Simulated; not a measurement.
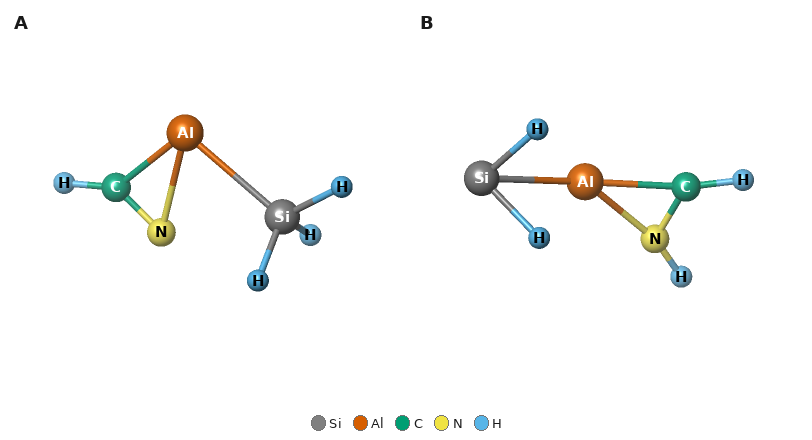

2 stationary structures of one formula. Geometries: PBE0-D4/def2-TZVP. Electronic energies: RHF-CCSD(T) (frozen core)/def2-TZVPP, without zero-point energy. No frequency run is at hand to confirm each as a minimum. Each is one conformer, not always the lowest.

> Which structure is the most stable?

A is lowest (Cs); B lies 3.6 kcal/mol above it (C1).

Give E(B) − E(A) in kcal/mol at these levels too: r2SCAN-D4/def2-TZVPP; PBE0-D4/def2-TZVPP; ωB97M-V/def2-TZVPP; B3LYP-D4/def2-TZVPP; PBE-D4/def2-TZVPP; RHF-CCSD(T) (frozen core)/def2-TZVPP; PBE0-D4/def2-TZVP.

```tsv
level	E(B) − E(A) (kcal/mol)
r2SCAN-D4/def2-TZVPP	+4.0
PBE0-D4/def2-TZVPP	+0.7
ωB97M-V/def2-TZVPP	−0.5
B3LYP-D4/def2-TZVPP	+5.0
PBE-D4/def2-TZVPP	+4.0
RHF-CCSD(T) (frozen core)/def2-TZVPP	+3.6
PBE0-D4/def2-TZVP	+1.2
```

Run times: 14 timed runs behind this (inputs of 8 atoms) took 1.9 to 72 s of wall time each (median 4 s), on 2 threads of Arm Neoverse V2. The hosts were shared with other jobs. The program was a development build.
